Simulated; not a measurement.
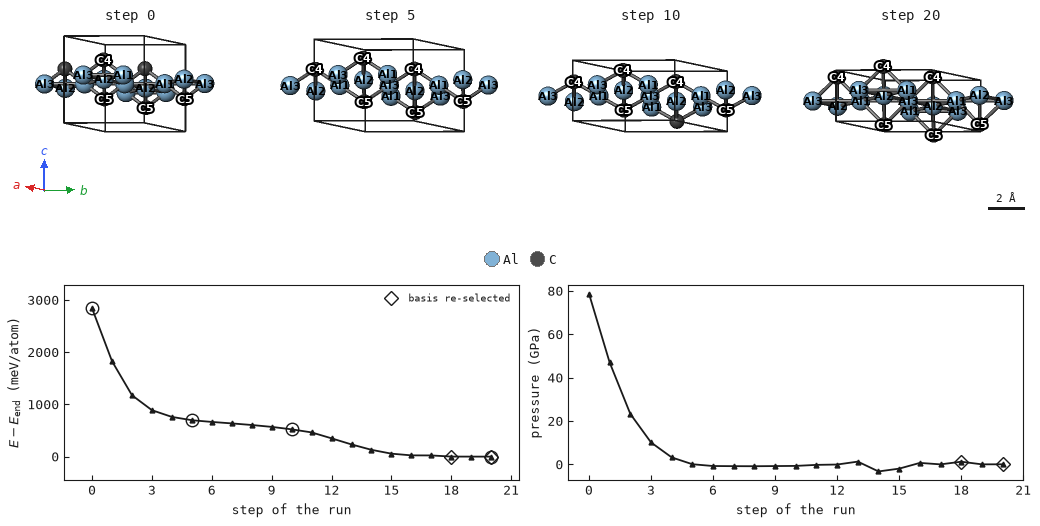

Frames of a relaxation of crystalline Al3C2 (a generated structure, set up in P-3m1) (coarse preliminary run), marked on the history of the run. Style: ball-and-stick. Shown: the cell of the calculation, from a free direction.

Computed with DFT PBE, scalar-relativistic, plane waves, PAW. (plane-wave cutoff 420 eV; k-point mesh 6 × 6 × 4; occupations gaussian; smearing width 0.1 eV; no spin polarisation; cell and atoms relaxed; force threshold 0.04 eV/Å; at most 70 steps)

**Describe the path.**

The energy falls by 2839 meV per atom in 18 accepted moves (20 points after the start). Largest force component: 13 eV/Å at the start, 0.0013 eV/Å at the end. The pressure goes from 78.77 to 0.08 GPa. The SCF was repeated twice at an unchanged geometry on a basis and grid sized afresh for the cell, which shifted the energy by 21.8 meV per atom at most. The largest moves relative to the cell, 0.89 Å, are those of C4 and C5. C5 goes along −c. Al stays in place. The drawn cell changes as follows: a = b 4.470 → 5.334 Å (+19.3 %), c 4.892 → 2.880 Å (−41.1 %); the volume changes by −16.1 %. Among the contacts that change: Al1–C4 4.167 → 2.108 Å, Al1–C4 (another image) 1.591 → 2.108 Å, Al1–Al2 2.235 → 2.667 Å. Among the angles between lasting bonds that change: Al1–C5–Al2 89.3° → 78.5°, Al2–Al1–C5 134.6° → 129.2°. The space group (tolerance 0.01 Å) goes from P-3m1 (No. 164) to P6/mmm (No. 191). Energy changes below include the shifts from bases selected anew. From step 0 to 5: C atoms move most (0.14 Å), volume +43.7 %, energy −2142 meV per atom. From step 5 to 10: C atoms move most (0.16 Å), volume −21.7 %, energy −175 meV per atom. From step 10 to 20: C atoms move most (0.67 Å), volume −25.5 %, energy −523 meV per atom.

The PBE cell relaxation behind this (5 atoms in its input) needed 47 s (wall time) on one thread of Intel Xeon at 2.7 GHz, with a peak memory of 0.37 GiB. Launch command: `dft run input.yaml --threads 1 --pin off --max-ram 2560MiB --backend cpu --events-out ev --progress --plain --runs-dir out`. The host was shared, so the time is rough. The program was a development build.
